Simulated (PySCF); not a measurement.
## Frequency calculation of Si2NH7

The run: frequency calculation of Si2NH7, SMILES [SiH3]N[SiH3]. Method and program: B3LYP/pcSseg-1 displacements along normal modes, gas phase (PySCF 2.14.0).

The input sets isotopic masses.

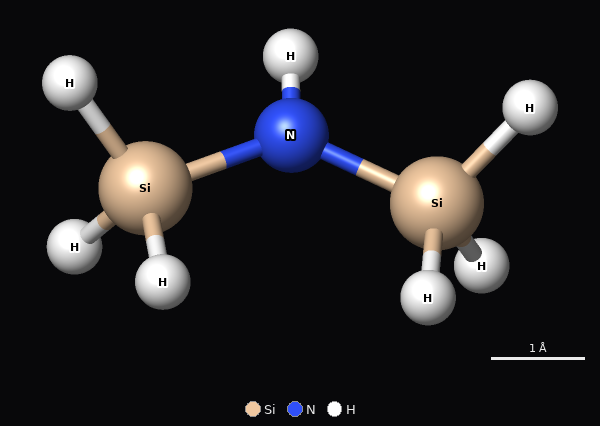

**Figure 1.** The structure as given in the input (ball-and-stick view, seen at a tilt). Bond lengths as drawn: H–N 1.02 Å, H–Si 1.48 to 1.49 Å and N–Si 1.74 Å.

### Input
```
{"job": {"xc": "B3LYP", "basis": "pcSseg-1", "grid": 2, "temperatures": [500, 700], "kind": "vib", "mass_numbers": [28, 14, 28, 1, 2, 1, 1, 1, 1, 1]}, "charge": 0, "multiplicity": 1}
Si    -0.007283     0.918923    -1.033396
N     -1.527395     0.866523    -0.181500
Si    -1.868227     0.723142     1.522243
H      1.039678     1.322731    -0.061204
H     -0.082957     1.905459    -2.145222
H      0.386553    -0.389353    -1.630878
H     -2.346552     0.811002    -0.781846
H     -2.192000    -0.667624     1.952060
H     -3.035184     1.576445     1.875808
H     -0.662394     1.171250     2.263555
```

The first line tells a small driver script what to run in PySCF; the rest is the geometry in Å.

Run on 1 CPU thread, shared host.

Launch command:
```bash
OMP_NUM_THREADS=1 python <driver script> task.json out
```

### Log
```
mode    cm-1    km/mol   phi_rrr   E(+)/cm-1  E(-)/cm-1
  1     52.75     0.43      88.8      44.58      37.63
  2     54.25     0.06      14.2      56.51      54.22
  3    207.85     0.94      41.0      39.39      36.39
  4    374.33    55.42     -78.3      92.08      98.12
  5    536.06    23.46      47.0      98.53      95.11
  6    617.08     7.14     -35.8     110.03     112.56
  7    662.95    26.39      20.6     120.41     119.01
  8    716.88    96.88     -21.0     128.84     130.41
  9    803.36   108.08      23.2     145.55     143.83
 10    831.03    46.50     -30.8     148.65     150.89
 11    910.63   600.63     -15.4     163.52     164.66
 12    937.93    58.77     -39.3     167.56     170.34
 13    945.49   113.48     -30.9     169.18     171.40
 14    972.18    18.07     -25.7     174.15     175.97
 15    989.14   127.68      -4.4     177.97     178.28
 16   1015.99   109.80      34.1     184.22     181.76
 17   1219.26   183.98      -0.8     221.95     222.01
 18   1602.96    91.02    -755.8     263.00     317.30
 19   2205.00    80.50     341.6     410.76     386.27
 20   2210.62   296.10     800.9     428.27     370.69
 21   2231.57   122.90   -1091.5     365.05     443.47
 22   2249.41     0.45     -40.4     404.99     407.89
 23   2259.22   178.24     855.9     438.94     377.40
 24   3532.06    35.05   -2333.2     559.37     726.70
```

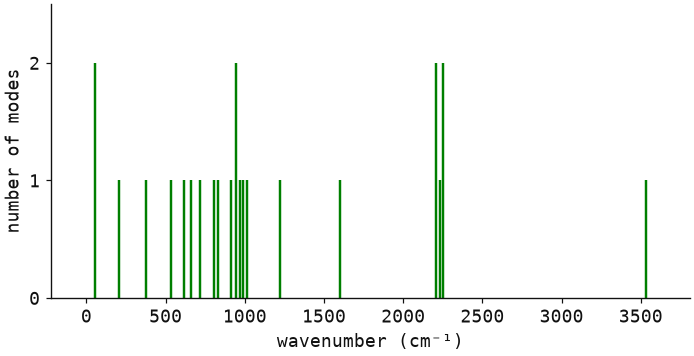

**Figure 2.** Harmonic vibrational wavenumbers from the force constants; neighbouring modes closer than 16 cm⁻¹ are counted in one stick. 24 modes from 53 to 3532 cm⁻¹, none imaginary.

### Summary

```json
{"quantity": "outcome", "value": "converged"}
{"quantity": "wavenumbers, lowest and highest", "value": "53 and 3532 cm⁻¹"}
{"quantity": "wall time", "value": "9.2 min"}
{"quantity": "peak memory", "value": "0.54 GiB"}
```

Hardware: one thread of Arm Neoverse N1. The machine was shared with other jobs.
